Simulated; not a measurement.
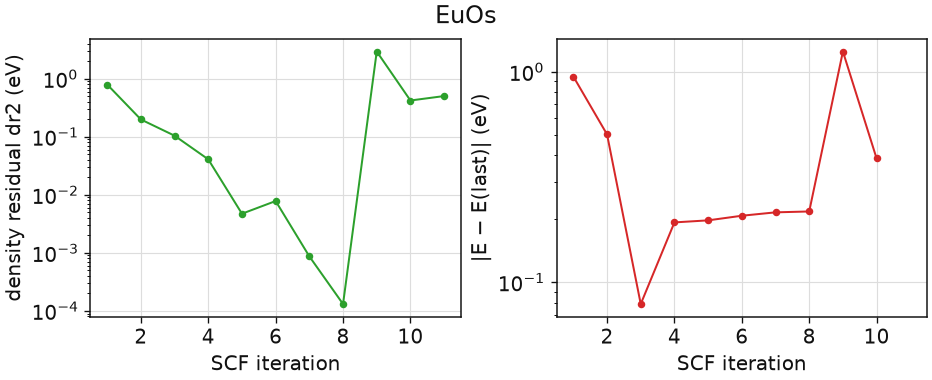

The plot shows the SCF iterations of a calculation: density residual dr2, distance of the Harris–Foulkes energy from its last value. dr2 is the charge part; the magnetisation has a residual of its own.

EuOs (2 atoms in the cell), run with an electronic-structure code.

```
crystal:
  lattice:
    - [3.5222788475, 0.0, 0.0]
    - [0.0, 3.5222788475, 0.0]
    - [0.0, 0.0, 3.5222788475]
  atoms:
    - { symbol: Eu, position: [0.0, 0.0, 0.0], spin: 7.0 }
    - { symbol: Os, position: [0.5, 0.5, 0.5] }
  symmetry: { detect: false }
basis:
  ecutwfc: 420
  ecutrho_ratio: 4
kpoints:
  mp_grid: { grid: [8, 8, 8] }
hamiltonian:
  xc: pbe
  hubbard: { sites: [{ species: Eu, l: f, u_eff: 6.0 }] }
scf:
  occupations: { method: gaussian, width: 0.05 }
output:
  forces: true
  stress: true
magnetization:
  spin_polarized: true
```

Command:
```bash
dft run input.yaml --threads 2 --pin off --max-ram 2662MiB --backend cpu --events-out ev --progress --plain --runs-dir out
```

Question: Did the calculation converge?

Answer: It did not finish: the time limit cut it off after 11 iterations. The residual wanders between about 1.3 × 10⁻⁴ and 2.9 over the last 7 steps, with no lasting fall.

Question: What is the residual at the start and at the end?

Answer: It starts near 0.8 and ends near 0.5 eV.

Run time: the run behind this (2 atoms in its input) was stopped at its time limit after 64 s of wall time on 2 threads of Arm Neoverse V2, with a peak memory of 0.8 GiB. The host was shared, and the program was a development build.
